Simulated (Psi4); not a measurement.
## Single-point calculation of SiNH4ClO

The run: single-point calculation of SiNH4ClO. Method and program: PBE0/def2-TZVP, RKS, dispersion D4 (Psi4 1.11).

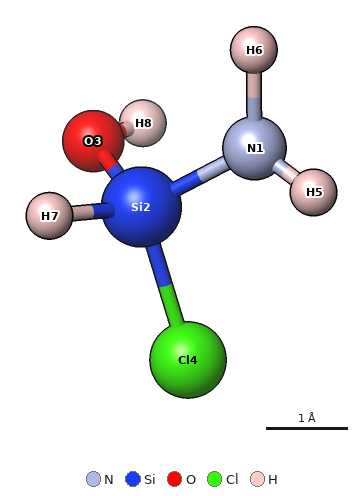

**Figure 1.** The structure as given in the input (ball-and-stick view, seen at a tilt; atoms are numbered from 1 in the order of the input). Bond lengths as drawn: Cl–Si 2.06 Å, H–N 1.01 to 1.31 Å, H–O 0.96 Å, H–Si 1.47 Å, N–Si 1.70 Å and O–Si 1.63 Å.

### Input file (clh4nosi.py)
```python
import psi4

psi4.set_memory('1600 MB')
psi4.set_num_threads(1)
psi4.set_output_file('run.log', False)

with open('clh4nosi.xyz') as f:
    atoms = ''.join(f.readlines()[2:])
m = psi4.geometry('0 1\n' + atoms + 'symmetry c1')

psi4.set_options({
    'basis': 'def2-TZVP',
    'reference': 'rks',
})

result = psi4.energy("PBE0-D4")
print('E =', round(result, 9))
```

### File clh4nosi.xyz
```
8
ClH4NOSi
N     -0.732670     0.637557    -0.460602
Si     0.541530    -0.474243    -0.286902
O      0.568430    -1.109343     1.215298
Cl     0.190230    -1.889643    -1.738502
H     -1.200070     0.749957    -1.344302
H     -0.806900     1.712400     0.283000
H      1.913830     0.029157    -0.480202
H     -0.262370    -1.449243     1.555098
```

Run on 1 thread of Intel Xeon (Granite Rapids), 64 GiB of memory available, shared host.

Launched with:
```bash
python clh4nosi.py
```

### Output
```
h
    h
    h

    -----------------------------------------------------------------------

    Memory:     1.5 GiB
    Threads:    1
                ecpint, einsums, f̶o̶r̶t̶e̶, gauxc, gcp, g̶d̶m̶a̶, geometric, g̶p̶u̶_̶d̶f̶c̶c̶,
                i̶n̶t̶e̶g̶r̶a̶t̶o̶r̶x̶x̶, i̶p̶i̶, libefp, m̶d̶i̶, m̶p̶2̶d̶, m̶r̶c̶c̶, ooo,
                o̶p̶e̶n̶f̶e̶r̶m̶i̶o̶n̶p̶s̶i̶4̶, pcmsolver, p̶s̶i̶4̶f̶o̶c̶k̶c̶i̶, p̶s̶i̶x̶a̶s̶,
                p̶y̶e̶i̶n̶s̶u̶m̶s̶, r̶e̶s̶p̶, s̶i̶m̶i̶n̶t̶, s̶n̶s̶m̶p̶2̶,
                v̶2̶r̶d̶m̶_̶c̶a̶s̶s̶c̶f̶

   => Loading Basis Set <=

    Name: DEF2-TZVP
    Role: ORBITAL
    Keyword: BASIS

   => PBE0-D4(BJ,EEQ)ATM: Empirical Dispersion <=

        a1 =       0.400856
        a2 =       5.029288
       alp =      16.000000
        s6 =       1.000000
        s8 =       1.200655
        s9 =       1.000000
        ga =       3.000000
        gc =       2.000000
        wf =       6.000000

         ---------------------------------------------------------
                                   SCF
                              RKS Reference
                        1 Threads,   1525 MiB Core
         ---------------------------------------------------------

  ==> Geometry <==

    Molecular point group: c1
    Full point group: C1

    Geometry (in Angstrom), charge = 0, multiplicity = 1:

       Center              X                  Y                   Z               Mass
    ------------   -----------------  -----------------  -----------------  -----------------
         N           -0.941760186846     1.535851510070     0.114985245696    14.003074004430
         SI           0.332439813154     0.424051510070     0.288685245696    27.976926534650
         O            0.359339813154    -0.211048489930     1.790885245696    15.994914619570
         CL          -0.018860186846    -0.991348489930    -1.162914754304    34.968852682000
         H           -1.409160186846     1.648251510070    -0.768714754304     1.007825032230
         H           -1.015990186846     2.610694510070     0.858587245696     1.007825032230
         H            1.704739813154     0.927451510070     0.095385245696     1.007825032230
         H           -0.471460186846    -0.550948489930     2.130685245696     1.007825032230

  Running in c1 symmetry.

  Rotational constants: A =      0.21752  B =      0.11349  C =      0.08286 [cm^-1]
  Rotational constants: A =   6521.07075  B =   3402.42166  C =   2484.22794 [MHz]
  Nuclear repulsion =  227.335488237059820

  Charge       = 0
  Multiplicity = 1
  Electrons    = 50
  Nalpha       = 25
  Nbeta        = 25

  ==> Algorithm <==

  SCF Algorithm Type is DF.
  DIIS enabled.
  MOM disabled.
  Fractional occupation disabled.
  Guess Type is SAD.
  Energy threshold   = 1.00e-06
  Density threshold  = 1.00e-06
  Integral threshold = 1.00e-12

  ==> Primary Basis <==

  Basis Set: DEF2-TZVP
    Blend: DEF2-TZVP
    Number of shells: 64
    Number of basis functions: 160
    Number of Cartesian functions: 180
    Spherical Harmonics?: true
    Max angular momentum: 3

  ==> DFT Potential <==

   => LibXC <=

    Version 7.1.2

   => Composite Functional: PBE0-D4BJEEQATM <=

    PBE0-d4bjeeqatm Hyb-GGA Exchange-Correlation Functional

    Deriv               =              1
    GGA                 =           TRUE
    Meta                =          FALSE

    Exchange Hybrid     =           TRUE
    MP2 Hybrid          =          FALSE

   => Exchange Functionals <=

    0.7500   Perdew, Burke & Ernzerhof

   => Exact (HF) Exchange <=

    0.2500               HF

   => Correlation Functionals <=

    1.0000   Perdew, Burke & Ernzerhof

   => LibXC Density Thresholds  <==

    XC_HYB_GGA_XC_PBEH:  1.00E-15

   => Molecular Quadrature <=

    Radial Scheme          =       TREUTLER
    Pruning Scheme         =           NONE
    Nuclear Scheme         =       TREUTLER

    Blocking Scheme        =         OCTREE
    BS radius alpha        =              1
    Pruning alpha          =              1
    Radial Points          =             75
    Spherical Points       =            302
    Total Points           =         172828
    Total Blocks           =           1352
    Max Points             =            256
    Max Functions          =            156
    Weights Tolerance      =       1.00E-15

   => Loading Basis Set <=

    Name: (DEF2-TZVP AUX)
    Role: JKFIT
    Keyword: DF_BASIS_SCF

  ==> Integral Setup <==

  DFHelper Memory: AOs need 0.096 GiB; user supplied 0.542 GiB.
  SCF_SUBTYPE=INCORE selected. In-core MEM_DF algorithm will be used.
  Using in-core AOs.

  ==> MemDFJK: Density-Fitted J/K Matrices <==

    J tasked:                   Yes
    K tasked:                   Yes
    wK tasked:                   No
    Memory [MiB]:               554
    Algorithm:                 Core
    Schwarz Cutoff:           1E-12
    Mask sparsity (%):       3.1797
    Fitting Condition:        1E-10

   => Auxiliary Basis Set <=

  Basis Set: (DEF2-TZVP AUX)
    Blend: DEF2-UNIVERSAL-JKFIT
    Number of shells: 150
    Number of basis functions: 482
    Number of Cartesian functions: 576
    Spherical Harmonics?: true
    Max angular momentum: 4

  Cached 100.0% of DFT collocation blocks in 0.576 [GiB].

  Minimum eigenvalue in the overlap matrix is 1.9513946121E-03.
  Reciprocal condition number of the overlap matrix is 3.2510094311E-04.
    Using symmetric orthogonalization.

  ==> Pre-Iterations <==

  SCF Guess: Superposition of Atomic Densities via on-the-fly atomic UHF (no occupation information).

   -------------------------
    Irrep   Nso     Nmo
   -------------------------
     A        160     160
   -------------------------
    Total     160     160
   -------------------------

  ==> Iterations <==

                           Total Energy        Delta E     RMS |[F,P]|

   @DF-RKS iter SAD:  -881.30258848175629   -8.81303e+02   0.00000e+00
   @DF-RKS iter   1:  -881.43431149944740   -1.31723e-01   6.47890e-03 DIIS/ADIIS
   @DF-RKS iter   2:  -880.86022496732801    5.74087e-01   9.16148e-03 DIIS/ADIIS
   @DF-RKS iter   3:  -881.83596567928964   -9.75741e-01   7.80192e-04 DIIS/ADIIS
   @DF-RKS iter   4:  -881.84154005899074   -5.57438e-03   2.54108e-04 DIIS/ADIIS
   @DF-RKS iter   5:  -881.84216024967316   -6.20191e-04   4.52213e-05 DIIS
   @DF-RKS iter   6:  -881.84217931757996   -1.90679e-05   1.39635e-05 DIIS
   @DF-RKS iter   7:  -881.84218120123455   -1.88365e-06   6.29016e-06 DIIS
   @DF-RKS iter   8:  -881.84218157487544   -3.73641e-07   1.71979e-06 DIIS
   @DF-RKS iter   9:  -881.84218160482430   -2.99489e-08   4.09199e-07 DIIS
  Energy and wave function converged.

  ==> Post-Iterations <==

   Electrons on quadrature grid:
      Ntotal   =   50.0000005897 ; deviation = 5.897e-07

    Orbital Energies [Eh]
    ---------------------

    Doubly Occupied:

       1A   -101.691023     2A    -66.290447     3A    -19.214476
       4A    -14.394210     5A     -9.518791     6A     -7.250140
       7A     -7.245820     8A     -7.245688     9A     -5.364095
      10A     -3.700364    11A     -3.698020    12A     -3.696516
      13A     -1.042862    14A     -0.866363    15A     -0.833861
      16A     -0.584746    17A     -0.503537    18A     -0.480953
      19A     -0.423958    20A     -0.414485    21A     -0.375555
      22A     -0.359124    23A     -0.334986    24A     -0.331867
      25A     -0.288036

    Virtual:

      26A     -0.015933    27A      0.037305    28A      0.055823
      29A      0.071760    30A      0.093181    31A      0.105770
      32A      0.130231    33A      0.178999    34A      0.194344
      35A      0.206663    36A      0.228544    37A      0.252522
      38A      0.274268    39A      0.287985    40A      0.312834
      41A      0.337654    42A      0.358139    43A      0.375432
      44A      0.389750    45A      0.403872    46A      0.411370
      47A      0.442669    48A      0.489828    49A      0.493377
      50A      0.510169    51A      0.512196    52A      0.535302
      53A      0.556584    54A      0.584231    55A      0.605392
      56A      0.614896    57A      0.641277    58A      0.670304
      59A      0.688178    60A      0.726336    61A      0.772934
      62A      0.937911    63A      0.941128    64A      0.985237
      65A      1.004076    66A      1.021583    67A      1.044781
      68A      1.073434    69A      1.113612    70A      1.124777
      71A      1.163041    72A      1.202628    73A      1.250705
      74A      1.266459    75A      1.318679    76A      1.377077
      77A      1.401046    78A      1.434332    79A      1.454190
      80A      1.541955    81A      1.569990    82A      1.609939
      83A      1.617903    84A      1.631536    85A      1.698056
      86A      1.735151    87A      1.749321    88A      1.790170
      89A      1.833702    90A      1.840499    91A      1.860820
      92A      1.878366    93A      1.906780    94A      1.918294
      95A      1.954024    96A      2.018192    97A      2.048658
      98A      2.070934    99A      2.104467   100A      2.110195
     101A      2.153411   102A      2.162645   103A      2.223962
     104A      2.232333   105A      2.244753   106A      2.258100
     107A      2.280263   108A      2.313031   109A      2.334875
     110A      2.367725   111A      2.400268   112A      2.445812
     113A      2.460802   114A      2.520223   115A      2.589513
     116A      2.643249   117A      2.677696   118A      2.763822
     119A      2.794304   120A      2.872478   121A      2.942887
     122A      2.951845   123A      3.073971   124A      3.241425
     125A      3.429506   126A      3.846183   127A      4.059879
     128A      4.096345   129A      4.183846   130A      4.312497
     131A      4.352326   132A      4.502223   133A      4.695220
     134A      4.819295   135A      4.857564   136A      5.044365
     137A      5.132100   138A      5.163091   139A      5.181797
     140A      5.215035   141A      5.261887   142A      5.440892
     143A      5.483611   144A      5.538841   145A      6.205051
     146A      6.293414   147A      6.412954   148A      6.490183
     149A      6.545624   150A      6.627196   151A      6.689609
     152A      6.976599   153A      7.041929   154A     10.794987
     155A     10.807186   156A     10.954027   157A     11.738952
     158A     24.936075   159A     31.787992   160A     43.568107

    Final Occupation by Irrep:
              A
    DOCC [    25 ]
    NA   [    25 ]
    NB   [    25 ]

  @DF-RKS Final Energy:  -881.84218160482430

   => Energetics <=

    Nuclear Repulsion Energy =            227.3354882370598204
    One-Electron Energy =               -1670.7720822717510600
    Two-Electron Energy =                 611.3659226113734348
    DFT Exchange-Correlation Energy =     -49.7661456045710437
    Empirical Dispersion Energy =          -0.0053645769353760
    VV10 Nonlocal Energy =                  0.0000000000000000
    Total Energy =                       -881.8421816048243045

Computation Completed

Properties will be evaluated at   0.000000,   0.000000,   0.000000 [a0]

Properties computed using the SCF density matrix

 Multipole Moments:

 ------------------------------------------------------------------------------------
     Multipole            Electronic (a.u.)      Nuclear  (a.u.)        Total (a.u.)
 ------------------------------------------------------------------------------------

 L = 1.  Multiply by 2.5417464519 to convert [e a0] to [Debye]
 Dipole X            :          0.4142822           -1.0883676           -0.6740854
 Dipole Y            :         -4.4810409            5.2568751            0.7758342
 Dipole Z            :         -2.9978167            3.2502614            0.2524447
 Magnitude           :                                                    1.0583185

 ------------------------------------------------------------------------------------

	total time  =          7 seconds =       0.12 minutes
```

### Standard output
```
E = -881.842181605
```

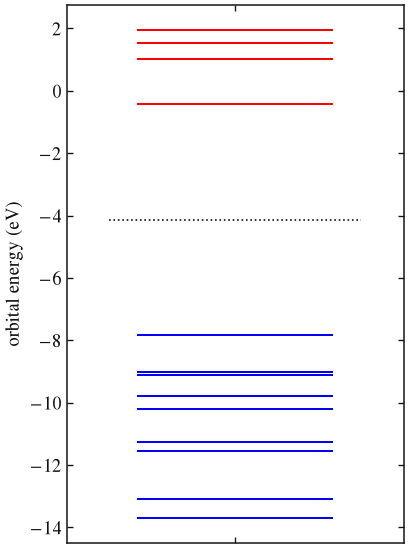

**Figure 2.** Orbital energies near the frontier; the dotted line parts filled from empty levels, and levels within 0.02 eV of each other stand side by side. Highest filled −7.84 eV, lowest empty −0.43 eV, 7.41 eV apart.

### Results in brief

- outcome: converged
- total energy: −881.842182 hartree
- dispersion energy: −0.005365 hartree
- basis functions: 160
- HOMO: −7.84 eV
- LUMO: −0.43 eV
- dipole moment: 2.69 D
- wall time: 8.7 s
- peak memory: 0.91 GiB
